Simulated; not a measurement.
# CH2 on Zr(0001), fcc start, 2x2 cell: work function, bands and core levels

Wanted: core-level shifts and unfolded surface bands for CH2 on Zr(0001), fcc start, 2x2 cell.

Method: DFT, PBE, plane-wave PAW, default files, scalar-relativistic.

### Step 1. The structure

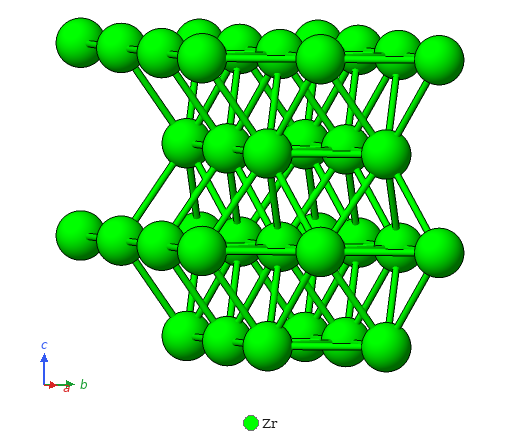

Start, viewed from the side, with the c axis up; zirconium green. 3×2×1 cells are drawn. Some periodic images of atoms are drawn too.

The cell holds 4 atoms: 4 Zr. Cell: a = 3.230 Å, b = 3.230 Å, c = 22.755 Å, α = 90.0°, β = 90.0°, γ = 60.0°. It derives from Zr. Vacuum lies along c.

### Step 2. The clean face

The clean face is the reference for what the added atoms change.

File input.yaml:

```yaml
crystal:
  lattice:
    - [3.23, 0.0, 0.0]
    - [1.615, 2.7972620542, 0.0]
    - [0.0, 0.0, 22.755]
  atoms:
    - { symbol: Zr, position: [0.0, 0.0, 0.670402109] }
    - { symbol: Zr, position: [0.666666667, 0.666666667, 0.556800703] }
    - { symbol: Zr, position: [0.0, 0.0, 0.443199297] }
    - { symbol: Zr, position: [0.666666667, 0.666666667, 0.329597891] }
kpoints:
  mp_grid: { grid: [18, 18, 1] }
scf:
  occupations: { method: fermi_dirac, width: 0.05 }
  n_extra_bands: 12
hamiltonian:
  xc: pbe
  pseudopotentials: { kind: paw }
output:
  forces: true
  write_potential: true
  volumetric_format: []
  dos:
    projected: true
    de: 0.05
    e_range: [-30, 12]
    method: { smearing: { sigma: 0.1, scheme: gaussian } }
efield:
  axis: 3
  dipole_correction: true
relax:
  f_tol: 0.03
  max_steps: 50
  constraints: [{ sites: [2, 3] }]
```

Started as:

```console
dft run input.yaml --threads 8 --pin off --max-ram 20480MiB --backend cpu --events-out ev --progress --plain --runs-dir out
```

Numbers of over 12 decimals in the logs are rounded to 6 here.

What it wrote:

```text
scf.n_extra_bands = 12 over 24 filled bands (N_el = 48.0): the run solves 36 bands
Engine: dft, x86_64-unknown-linux-gnu
Pseudopotentials: kind: paw
Pseudopotential: Zr, paw, valence charge 12, recommended cutoff 420 eV (normal), Zr.paw
Functional definition: PBE
  parameter kappa = 0.804
  parameter beta = 0.066725
  exchange = pbe_x(kappa = kappa, mu = beta*pi^2/3)
  correlation = pbe_c(beta = beta)
Crystal: 4 atoms, lattice volume = 205.595 Å³
Basis set: ecut = 420 eV, 4109 PW (Γ), exchange–correlation on 48×48×320 points (8 copies of the dense FFT grid, shifted against one another)
Bands: 36, of which v1, the nominal top of the filled ones, is band 24 counted from 1 (23 counted from 0)
Symmetry: 6 space group operations
k-points: 37 of 324 (time reversal used)
Non-local potential: Zr, projectors of the file, l = 0: 3, l = 1: 2, l = 2: 2, l = 3: 2
PAW form: soft (Blöchl's): semilocal exchange-correlation on the pseudo side does not see the compensation charge
PAW one-centre angular grid: Zr, 590 points (default); XC on 64 Gauss nodes
Initial density: superposition of atomic densities (neutral atoms: chi_scale 0, normalization atom), corrected by the library's trained network
Initial wavefunctions: pseudopotential atomic-orbital guess
Functional: x = pbe(κ = 0.804, μ = 0.219515), c = pbe(β = 0.066725)
SCF iter   1: F=—  HF=-16733.460048 eV  |F-HF|=—  |Δ(HF+E_count)|=         —  Δρ=5.03e-3  dr2=5.61e-1  ethr=1.77e-3  p=0.000 e·Å  D=1.01e-13 V/Å  ΔV_dip=-0.00 eV  dr2_dipole=1.52e-5  V_vac-E_F(+/−)=4.14/4.14 eV  ⟨swp⟩=5.5  Hψ=5623  notcnv=0  defer=12
efield: sawtooth ramp at fractional position 0.9500 (placed from the atoms, in the widest stretch of the axis that holds none; the zero of the levels goes with the place), width 0.1000; the density the first Hamiltonian is built on has a dipole p = 0.000 e·Å; the dipole correction subtracts the counter field D = 1.01e-13 V/Å, which shifts the + side's vacuum level by -0.00 eV against the − side's; the planar-averaged density in the ramp window peaks in size at 7.5e-5 e/Å³
preconditioner: auto → LDOS  [metal: Δε(μ)=0.020 eV  Ē_g=3.546 eV  σ=0.050 eV  W_gap=0.10  n_scr=14 (ndim 8)  ℏωp=10.4 eV  f_vac=0.462  D(μ)=7.38/eV (n_scr^D=72)  β→1.0]
SCF iter   2: F=—  HF=-16733.448032 eV  |F-HF|=—  |Δ(HF+E_count)|=   1.20e-2  Δρ=1.31e-3  dr2=9.06e-3  ethr=1.17e-3  p=0.000 e·Å  D=1.84e-5 V/Å  ΔV_dip=-0.00 eV  dr2_dipole=1.40e-5  V_vac-E_F(+/−)=4.16/4.16 eV  ⟨swp⟩=1.4  Hψ=1648  notcnv=0  defer=34
SCF iter   3: F=—  HF=-16733.448413 eV  |F-HF|=—  |Δ(HF+E_count)|=   3.81e-4  Δρ=4.71e-4  dr2=3.19e-3  ethr=1.89e-5  p=0.000 e·Å  D=2.73e-6 V/Å  ΔV_dip=-0.00 eV  dr2_dipole=2.42e-7  V_vac-E_F(+/−)=4.17/4.17 eV  ⟨swp⟩=2.4  Hψ=1897  notcnv=0  defer=76
SCF iter   4: F=—  HF=-16733.448494 eV  |F-HF|=—  |Δ(HF+E_count)|=   8.05e-5  Δρ=1.88e-4  dr2=2.17e-4  ethr=6.64e-6  p=-0.000 e·Å  D=-2.79e-6 V/Å  ΔV_dip=0.00 eV  dr2_dipole=1.58e-8  V_vac-E_F(+/−)=4.17/4.17 eV  ⟨swp⟩=1.0  Hψ=1254  notcnv=0  defer=76
iter 5 did not close the SCF: its close was put off for the readings that it lacked (scf_convergence_deferred on its scf_iter line)
SCF iter   5: F=-16733.448502 eV  HF=-16733.448500 eV  |F-HF|=1.80e-6  |Δ(HF+E_count)|=   6.88e-6  Δρ=6.21e-5  dr2=1.17e-5  ethr=4.51e-7  p=-0.000 e·Å  D=-1.95e-6 V/Å  ΔV_dip=0.00 eV  dr2_dipole=9.55e-9  V_vac-E_F(+/−)=4.17/4.17 eV  ⟨swp⟩=2.1  Hψ=1652  notcnv=0  defer=76
SCF iter   6: F=-16733.448506 eV  HF=-16733.448506 eV  |F-HF|=3.81e-7  |Δ(HF+E_count)|=   5.38e-6  Δρ=2.07e-5  dr2=1.88e-6  ethr=2.45e-8  p=-0.000 e·Å  D=-9.62e-7 V/Å  ΔV_dip=0.00 eV  dr2_dipole=1.62e-9  V_vac-E_F(+/−)=4.17/4.17 eV  ⟨swp⟩=12.5  Hψ=10887  notcnv=0
WARN: efield: at this solve's end the planar-averaged density reaches 1.23e-5 e/Å³ inside the ramp window [0.9061, 0.0939] (bound 1e-5 e/Å³); the window's nearer edge stands 5.36 Å from this solve's nearest atom along the axis. Its work functions, free energy, forces, stress, dipole, levels and responses can be off, and this figure does not tell by how much. A short vacuum, a low `basis.ecutwfc` or `basis.ecutrho_ratio` and negative occupations (`scf.occupations.method`) can put density there. See the manual's quickstart, § The vacuum guard
SCF 1 converged in 6 iterations: F = -16733.448506 eV  dr2 = 1.88e-6
  greatest PAW one-centre occupation: 0.996 electrons in one spin orbital (limit 2), on the Zr atom at site 3 (counted from 0), in its partial waves of l = 0
relax step   1: F+E_penalty+E_count = -16733.44850620 eV  Δ(F+E_penalty+E_count) = +0.000e0 eV  max|allowed force component| = 6.210e-1 eV/Å  Δτ_max = 0.0000 Å  (6 SCF iters, dr2 threshold 2.25e-5 eV, accepted)
Initial density: handed on by an earlier stage of this run
Initial wavefunctions: those handed on with the density
SCF iter   1: F=—  HF=-16733.588643 eV  |F-HF|=—  |Δ(HF+E_count)|=         —  Δρ=8.11e-3  dr2=1.67e0  ethr=3.10e-3  p=-0.000 e·Å  D=-1.33e-6 V/Å  ΔV_dip=0.00 eV  dr2_dipole=1.89e-1  V_vac-E_F(+/−)=4.16/4.16 eV  ⟨swp⟩=3.8  Hψ=3386  notcnv=0  defer=66
efield: sawtooth ramp at fractional position 0.9500 (handed on by an earlier solve), width 0.1000; the density the first Hamiltonian is built on has a dipole p = -0.000 e·Å; the dipole correction subtracts the counter field D = -1.33e-6 V/Å, which shifts the + side's vacuum level by +0.00 eV against the − side's; the planar-averaged density in the ramp window peaks in size at 1.3e-5 e/Å³
preconditioner: auto → LDOS  [metal: Δε(μ)=0.012 eV  Ē_g=3.621 eV  σ=0.050 eV  W_gap=0.06  n_scr=14 (ndim 8)  ℏωp=10.4 eV  f_vac=0.468  D(μ)=6.92/eV (n_scr^D=58)  β→1.0]
SCF iter   2: F=—  HF=-16733.496095 eV  |F-HF|=—  |Δ(HF+E_count)|=   9.25e-2  Δρ=4.90e-3  dr2=2.39e-1  ethr=3.10e-3  p=0.011 e·Å  D=1.01e-2 V/Å  ΔV_dip=-0.23 eV  dr2_dipole=4.12e-2  V_vac-E_F(+/−)=3.95/4.18 eV  ⟨swp⟩=2.1  Hψ=2208  notcnv=0  defer=74
SCF iter   3: F=—  HF=-16733.477908 eV  |F-HF|=—  |Δ(HF+E_count)|=   1.82e-2  Δρ=1.97e-3  dr2=5.40e-2  ethr=4.98e-4  p=0.005 e·Å  D=4.81e-3 V/Å  ΔV_dip=-0.11 eV  dr2_dipole=9.21e-3  V_vac-E_F(+/−)=4.08/4.19 eV  ⟨swp⟩=2.6  Hψ=2081  notcnv=0  defer=74
SCF iter   4: F=—  HF=-16733.472888 eV  |F-HF|=—  |Δ(HF+E_count)|=   5.02e-3  Δρ=4.36e-4  dr2=5.42e-3  ethr=1.13e-4  p=0.005 e·Å  D=4.41e-3 V/Å  ΔV_dip=-0.10 eV  dr2_dipole=2.12e-3  V_vac-E_F(+/−)=4.09/4.19 eV  ⟨swp⟩=2.3  Hψ=1855  notcnv=0  defer=74
[...]
SCF iter   3: F=—  HF=-16733.493829 eV  |F-HF|=—  |Δ(HF+E_count)|=   3.51e-3  Δρ=7.23e-4  dr2=4.08e-3  ethr=1.16e-4  p=0.001 e·Å  D=1.27e-3 V/Å  ΔV_dip=-0.03 eV  dr2_dipole=1.04e-4  V_vac-E_F(+/−)=4.16/4.19 eV  ⟨swp⟩=2.0  Hψ=1980  notcnv=0  defer=73
SCF iter   4: F=—  HF=-16733.493109 eV  |F-HF|=—  |Δ(HF+E_count)|=   7.20e-4  Δρ=2.02e-4  dr2=1.56e-4  ethr=8.51e-6  p=0.001 e·Å  D=8.64e-4 V/Å  ΔV_dip=-0.02 eV  dr2_dipole=3.19e-5  V_vac-E_F(+/−)=4.17/4.19 eV  ⟨swp⟩=2.1  Hψ=1970  notcnv=0  defer=75
SCF iter   5: F=-16733.493143 eV  HF=-16733.493151 eV  |F-HF|=8.34e-6  |Δ(HF+E_count)|=   4.28e-5  Δρ=6.62e-5  dr2=1.64e-5  ethr=3.68e-8  p=0.001 e·Å  D=6.28e-4 V/Å  ΔV_dip=-0.01 eV  dr2_dipole=1.21e-6  V_vac-E_F(+/−)=4.17/4.18 eV  ⟨swp⟩=14.5  Hψ=11627  notcnv=0
WARN: efield: at this solve's end the planar-averaged density reaches 1.04e-5 e/Å³ inside the ramp window [0.9048, 0.0927] (bound 1e-5 e/Å³); the window's nearer edge stands 5.39 Å from this solve's nearest atom along the axis. Its work functions, free energy, forces, stress, dipole, levels and responses can be off, and this figure does not tell by how much. A short vacuum, a low `basis.ecutwfc` or `basis.ecutrho_ratio` and negative occupations (`scf.occupations.method`) can put density there. See the manual's quickstart, § The vacuum guard
SCF 3 converged in 5 iterations: F = -16733.493143 eV  dr2 = 1.64e-5
relax step   3: F+E_penalty+E_count = -16733.49314299 eV  Δ(F+E_penalty+E_count) = -2.055e-2 eV  max|allowed force component| = 6.888e-2 eV/Å  Δτ_max = 0.0614 Å  (5 SCF iters, dr2 threshold 1.77e-5 eV, accepted)
SCF iter   1: F=—  HF=-16733.494416 eV  |F-HF|=—  |Δ(HF+E_count)|=         —  Δρ=6.57e-4  dr2=1.44e-2  ethr=2.00e-4  p=0.001 e·Å  D=6.28e-4 V/Å  ΔV_dip=-0.01 eV  dr2_dipole=3.05e-3  V_vac-E_F(+/−)=4.17/4.18 eV  ⟨swp⟩=2.2  Hψ=2245  notcnv=0  defer=72
efield: sawtooth ramp at fractional position 0.9488 (handed on by an earlier solve), width 0.1000; the density the first Hamiltonian is built on has a dipole p = 0.001 e·Å; the dipole correction subtracts the counter field D = 6.28e-4 V/Å, which shifts the + side's vacuum level by -0.01 eV against the − side's; the planar-averaged density in the ramp window peaks in size at 1.0e-5 e/Å³
preconditioner: auto → LDOS  [metal: Δε(μ)=0.013 eV  Ē_g=3.573 eV  σ=0.050 eV  W_gap=0.07  n_scr=14 (ndim 8)  ℏωp=10.4 eV  f_vac=0.465  D(μ)=7.40/eV (n_scr^D=72)  β→1.0]
SCF iter   2: F=—  HF=-16733.493863 eV  |F-HF|=—  |Δ(HF+E_count)|=   5.53e-4  Δρ=3.31e-4  dr2=9.55e-4  ethr=3.00e-5  p=0.001 e·Å  D=1.10e-3 V/Å  ΔV_dip=-0.02 eV  dr2_dipole=1.01e-6  V_vac-E_F(+/−)=4.16/4.18 eV  ⟨swp⟩=1.0  Hψ=1628  notcnv=0  defer=72
SCF iter   3: F=—  HF=-16733.493823 eV  |F-HF|=—  |Δ(HF+E_count)|=   4.01e-5  Δρ=1.34e-4  dr2=1.77e-4  ethr=1.99e-6  p=0.001 e·Å  D=8.84e-4 V/Å  ΔV_dip=-0.02 eV  dr2_dipole=2.48e-6  V_vac-E_F(+/−)=4.16/4.18 eV  ⟨swp⟩=2.1  Hψ=1838  notcnv=0  defer=72
SCF iter   4: F=—  HF=-16733.493791 eV  |F-HF|=—  |Δ(HF+E_count)|=   3.15e-5  Δρ=2.85e-5  dr2=8.63e-6  ethr=3.69e-7  p=0.001 e·Å  D=9.43e-4 V/Å  ΔV_dip=-0.02 eV  dr2_dipole=9.18e-7  V_vac-E_F(+/−)=4.16/4.18 eV  ⟨swp⟩=2.2  Hψ=1732  notcnv=0  defer=72
SCF iter   5: F=—  HF=-16733.493673 eV  |F-HF|=—  |Δ(HF+E_count)|=   1.19e-4  Δρ=8.76e-6  dr2=3.06e-7  ethr=1.80e-8  p=0.001 e·Å  D=9.68e-4 V/Å  ΔV_dip=-0.02 eV  dr2_dipole=4.11e-10  V_vac-E_F(+/−)=4.16/4.18 eV  ⟨swp⟩=1.7  Hψ=1507  notcnv=0  defer=72
SCF iter   6: F=-16733.493673 eV  HF=-16733.493673 eV  |F-HF|=4.21e-9  |Δ(HF+E_count)|=   9.10e-8  Δρ=2.43e-6  dr2=2.10e-8  ethr=2.08e-10  p=0.001 e·Å  D=9.75e-4 V/Å  ΔV_dip=-0.02 eV  dr2_dipole=1.43e-9  V_vac-E_F(+/−)=4.16/4.18 eV  ⟨swp⟩=12.7  Hψ=9101  notcnv=0
WARN: efield: at this solve's end the planar-averaged density reaches 1.02e-5 e/Å³ inside the ramp window [0.9048, 0.0927] (bound 1e-5 e/Å³); the window's nearer edge stands 5.39 Å from this solve's nearest atom along the axis. Its work functions, free energy, forces, stress, dipole, levels and responses can be off, and this figure does not tell by how much. A short vacuum, a low `basis.ecutwfc` or `basis.ecutrho_ratio` and negative occupations (`scf.occupations.method`) can put density there. See the manual's quickstart, § The vacuum guard
SCF 4 converged in 6 iterations: F = -16733.493673 eV  dr2 = 2.10e-8
relax step   4: F+E_penalty+E_count = -16733.49367284 eV  Δ(F+E_penalty+E_count) = -5.298e-4 eV  max|allowed force component| = 2.473e-2 eV/Å  Δτ_max = 0.0110 Å  (6 SCF iters, accepted)
NSCF: frozen V_eff on 37 k-points
the band table was solved once a step of the walk had ended and its energy, with any forces and stress, was formed, with the checks that follow a solve (6172 applications of the Hamiltonian). They found nothing against the state; the energy, forces and stress were not computed again (output.eigenvalues in the input reference)
WARN: The output density's exchange-correlation potential varies sharply where the density is thin. Do not read a vacuum level from v_tot or v_xc, or from such a field of the output density. On a cell that repeats whose density bears no net charge and no dipole along the vacuum's axis use v_es (v_loc + v_h of the components); under efield.dipole_correction with no amplitude use v_es + v_field, which holds any externa [...]
SCF converged after 6 iterations
Free energy (F): -16733.493673 eV
Harris-Foulkes:  -16733.493673 eV  (|F-HF|=4.21e-9)
Internal energy: -16733.434026 eV  (E = F + TS)
E sigma→0 (E₀):  -16733.463850 eV
Entropy (-TS):   -0.059646 eV (-14.912 meV/atom)
Fermi energy:    4.185520 eV
Dipole field:    D = 0.001025 V/Å  (p = 0.001164 e·Å, saw-weighted, corrected)
Work function:   Φ+ = 4.1589 eV   Φ− = 4.1823 eV
Levels:          The Fermi level and band energies are counted from a zero that moves with the ramp; work functions are not
Vacuum region:   at the solve's end the planar-averaged density reaches 1.02e-5 e/Å³ inside the ramp window [0.9048, 0.0927] (bound 1e-5 e/Å³)
--- Per-component energies (eV) ---
  E_band       = -857.750136
  E_kinetic    = 1325.804278
  E_local      = -29614.385223  (includes V_loc(G=0)·N_el)
  E_nonlocal   = 323.541958
  E_hartree    = 14094.149518
  E_xc         = -642.804207
  E_vxc        = -758.561518  (∫ρ·V_xc dr)
  E_paw        = -11816.647275  (= ΣΔE_a)
  E_vpaw       = -322.451349  (= ΣTr[D̂ρ^β])
  E_aug_tail   = 0.000098  (compensation charges beyond the density's cutoff)
  E_efield     = 0.000001  (sawtooth field / dipole correction)
  E_vefield    = -0.001702  (∫n·V_field dr)
  E_ewald      = 9596.906826
  E_smearing   = -0.059646  (= −TS)
  E_closure    = -0.000000  (closes the sum)
  Σ components = -16733.493673   (vs F -16733.493673, Δ=0.00e0)
--- Forces (eV/Å), atoms counted from 1 ---
  atom   1  Zr    -0.00000000     0.00000000     0.00304962
  atom   2  Zr    -0.00000000    -0.00000000    -0.02473090
  atom   3  Zr     0.00000000     0.00000000    -0.50665430
  atom   4  Zr    -0.00000000     0.00000000     0.52829791
  max |Σ_I F_I| component: 3.77e-5 eV/Å
--- Band table (eV; the first three rows and the last of 37) ---
  k-point 0: bands = [... 20 lower, 3.9329, 4.2358, 4.7262, 4.8150, 4.9547, 4.9547, 5.0520, 5.0520, ... 8 higher]
  k-point 1: bands = [... 20 lower, 3.8917, 4.2370, 4.6202, 4.6880, 4.9041, 5.0092, 5.0217, 5.1219, ... 8 higher]
  k-point 2: bands = [... 20 lower, 3.7568, 4.1526, 4.3788, 4.4838, 4.6935, 4.8426, 5.1105, 5.2078, ... 8 higher]
  k-point 36: bands = [... 20 lower, 3.1487, 3.3630, 3.4368, 4.2308, 4.2468, 4.2951, 4.3473, 4.4526, ... 8 higher]
--- Relaxed structure (4 steps of the walk, 4 accepted, 0 SCFs on fresh bases) ---
  F+E_penalty+E_count = -16733.49367284 eV   max|allowed force component| = 2.473e-2 eV/Å
  atoms:
    - { symbol: Zr, position: [7.2598222171401205e-19, 0, 0.667618] }
    - { symbol: Zr, position: [0.666667, 0.666667, 0.560772] }
    - { symbol: Zr, position: [0.0, 0.0, 0.443199] }
    - { symbol: Zr, position: [0.666667, 0.666667, 0.329598] }
```

Wall time 3.8 s (8 threads of AMD EPYC 9R45, shared host); peak memory 0.9 GiB.

The steps of the relaxation:

| step | energy less that of the first step (eV) | largest force component (eV/Å) |
| --- | --- | --- |
| 1 | 0.0000 | 0.6210 |
| 2 | -0.0241 | 0.5316 |
| 3 | -0.0446 | 0.0689 |
| 4 | -0.0452 | 0.0247 |

The run keeps the 6 symmetry operations that it works with, so distortions that break them were not tested.

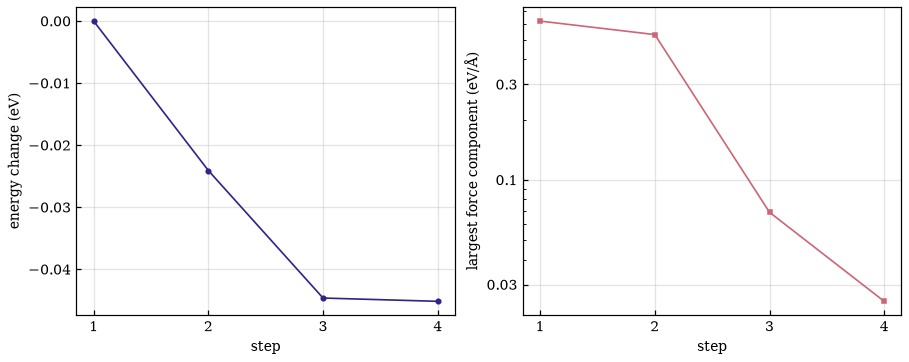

Energy and largest force along the relaxation.

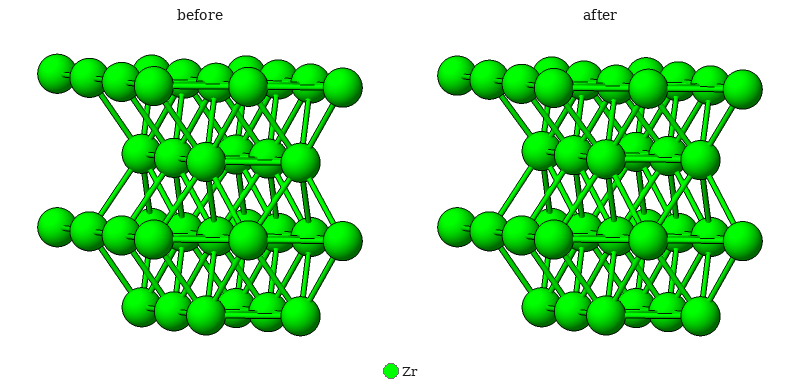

Before and after, at one scale.

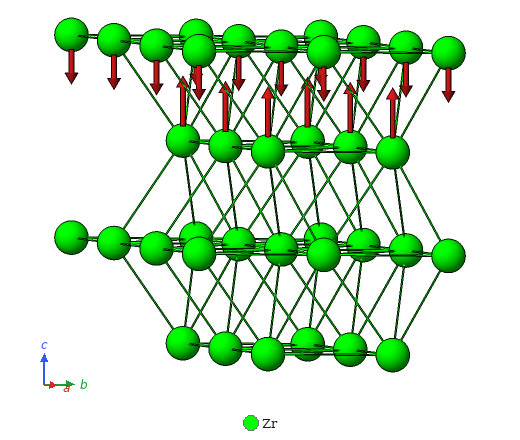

Displacements in the relaxation, exaggerated; the longest in the cell stands for 0.09 Å. 3×2×1 cells are drawn. Some periodic images of atoms are drawn too.

The atoms that moved most (Å):

| atom | dx | dy | dz | length |
| --- | --- | --- | --- | --- |
| Zr2 | 0.000 | 0.000 | 0.090 | 0.090 |
| Zr1 | 0.000 | 0.000 | -0.063 | 0.063 |

Final coordinates:

```xyz
4
Lattice="3.2300 0.0000 0.0000 1.6150 2.7973 0.0000 0.0000 0.0000 22.7550" Properties=species:S:1:pos:R:3
Zr    0.0000    0.0000   15.1916
Zr    3.2300    1.8648   12.7604
Zr    0.0000    0.0000   10.0850
Zr    3.2300    1.8648    7.5000
```

This step gave:

| Property | Result |
| --- | --- |
| free energy | -16733.4937 eV |
| energy at zero smearing | -16733.4638 eV |
| smearing term TS | 0.05965 eV |
| Fermi energy | 4.186 eV |
| symmetry operations | 6 |
| zero of energy | Fermi level |
| share of occupied states in no projected shell | 0.0069 of the occupied states in the window |
| DOS at the Fermi level | 7.377 states/eV/cell |
| work function, upper face | 4.159 eV |
| work function, lower face | 4.181 eV |

The DOS has structure finer than the step of the table below, so its rows give means over 2.5 eV, whole bins alone (the curve runs from -29.1 to 2.77 eV). Peaks (eV: height): total -27.23: 26.1, -26.73: 27.0, -0.82: 8.27, 0.88: 9.67; Zr 4d -0.82: 7.21, 0.38: 7.21, 0.88: 8.62, 1.68: 6.59; Zr 5s -3.83: 0.850, -2.73: 1.38, -2.23: 1.24, -0.82: 0.781; Zr 5p* 0.68: 0.618, 1.38: 0.607, 1.77: 0.480, 2.48: 0.297; Zr 4p -27.23: 25.6, -26.73: 26.7.

* holds the states left over by the projection beside any projected weight of its own. DOS against E, zero at the Fermi level; means over each step; values in states/eV/cell:

| E (eV) | total | Zr 4d | Zr 5s | Zr 5p* | Zr 4p |
| --- | --- | --- | --- | --- | --- |
| -27.5 | 9.47 | 0.0757 | 0.0508 | 0 | 9.35 |
| -25.0 | 0.126 | 3.3e-4 | 1.3e-4 | 0 | 0.126 |
| -22.5 | 0 | 0 | 0 | 0 | 0 |
| -20.0 | 0 | 0 | 0 | 0 | 0 |
| -17.5 | 0 | 0 | 0 | 0 | 0 |
| -15.0 | 0 | 0 | 0 | 0 | 0 |
| -12.5 | 0 | 0 | 0 | 0 | 0 |
| -10.0 | 0 | 0 | 0 | 0 | 0 |
| -7.5 | 0 | 0 | 0 | 0 | 0 |
| -5.0 | 0.259 | 0.0109 | 0.242 | 0.00637 | 0 |
| -2.5 | 3.24 | 2.32 | 0.844 | 0.0748 | 0 |
| 0.0 | 6.58 | 5.73 | 0.469 | 0.374 | 0 |

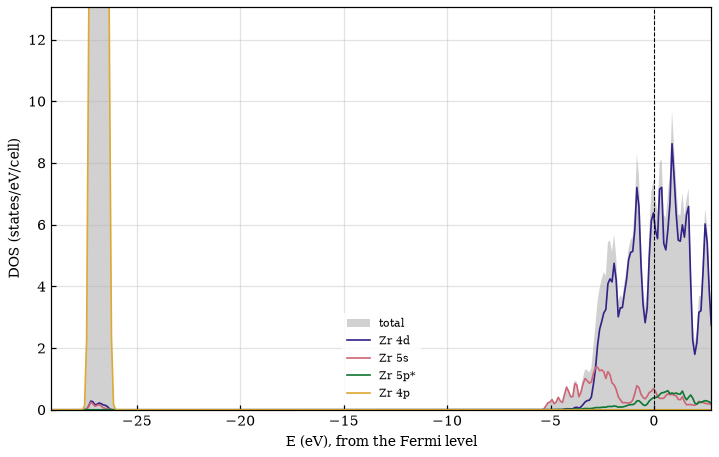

DOS, plotted against E. The peaks of deep states run off the scale.

[end of part 1 of 5]

[Logs are printed without paths, hosts, clocks, repeated set-up lines and the standing remarks that a program may print on its own settings, such as how far it seeks lower states.]

[Hosts, paths, dates, database ids (printed as entryN), source tags and the programs' standing remarks are cut or masked in the printed files.]

[Maps of the electrostatic potential energy from the program leave out the sawtooth potential of an applied field or a dipole correction, so their vacuum need not be flat; work functions include it.]
